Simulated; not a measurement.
This input was run:

```
crystal:
  lattice:
    - [4.132996, 0.0, 0.0]
    - [0.112337, 5.209551, 0.0]
    - [0.0, 0.0, 19.90629946]
  atoms:
    - { symbol: Sm, position: [0.966677, 0.424635, 0.57299949] }
    - { symbol: Cu, position: [0.99621, 0.411831, 0.42700051] }
    - { symbol: Cu, position: [0.988192, 0.912298, 0.49860302] }
    - { symbol: Cu, position: [0.52818, 0.653627, 0.46419722] }
    - { symbol: Cu, position: [0.453281, 0.925563, 0.57086928] }
    - { symbol: Cu, position: [0.451742, 0.149377, 0.46832477] }
kpoints:
  mp_grid: { grid: [4, 4, 1], shift: [0.0, 0.0, 0.0] }
magnetization:
  spin_polarized: false
scf:
  occupations: { method: fermi_dirac, width: 0.0179 }
  lower_state_search: "off"
  max_iter: 200
hamiltonian:
  pseudopotentials: { kind: paw }
  xc: r2scan
efield:
  axis: 3
  dipole_correction: true
basis:
  ecutwfc: 500
  fft_grid_basis: typed
output:
  forces: true
  stress: true
  eigenvalues: true
  populations: true
  elf: true
  write_potential: true
  volumetric_format: npy
  dos:
    e_range: [-12, 8]
    de: 0.05
    projected: { site_lists: { Cu: [Cu], Sm: [Sm] } }
    method: { smearing: { sigma: 0.1, scheme: gaussian } }
  write_potential_components: true
checkpoint:
  read: saved_state
```

What will the density of states look like?

It is a metal. The density of states at the Fermi level isn't well fixed here: it changes fast, and within 0.3 eV it runs from 4 to 20 per eV and cell. Over the range shown, the centre of the Cu 3d weight lies 2.6 eV below the Fermi level, and the shell is essentially full. The tallest peak in the window is at −2.2 eV; by projected weight it is Cu 3d almost alone.

The open f shell carries no moment in this run, so this isn't likely the ground state. This magnetic state lies 870 meV an atom above the lowest one found. The atoms aren't at rest in this cell (largest force 1.1 eV/Å), so the relaxed material can differ. Spin-orbit coupling is left out, which matters for Sm.

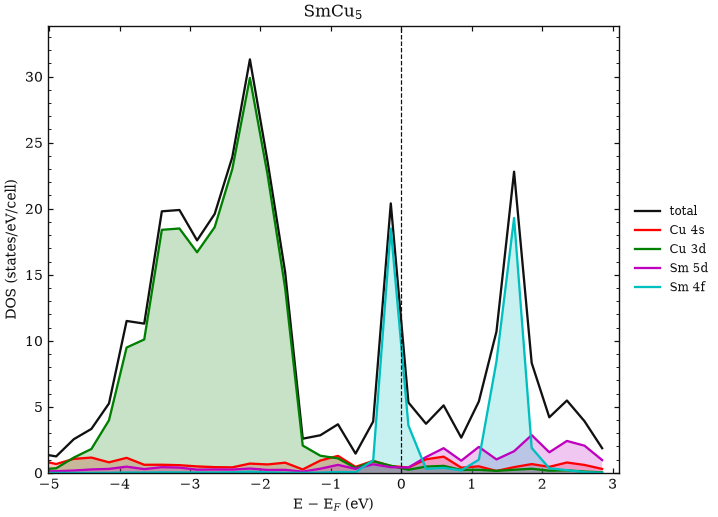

Density of states. Energies are counted from the Fermi level. The partial curves are projected on Löwdin-orthogonalised atomic shells.

Source: calculation with the program.

Timing: the run behind this (6 atoms in its input) needed 26 min on one thread (processor not recorded). The program was a development build.
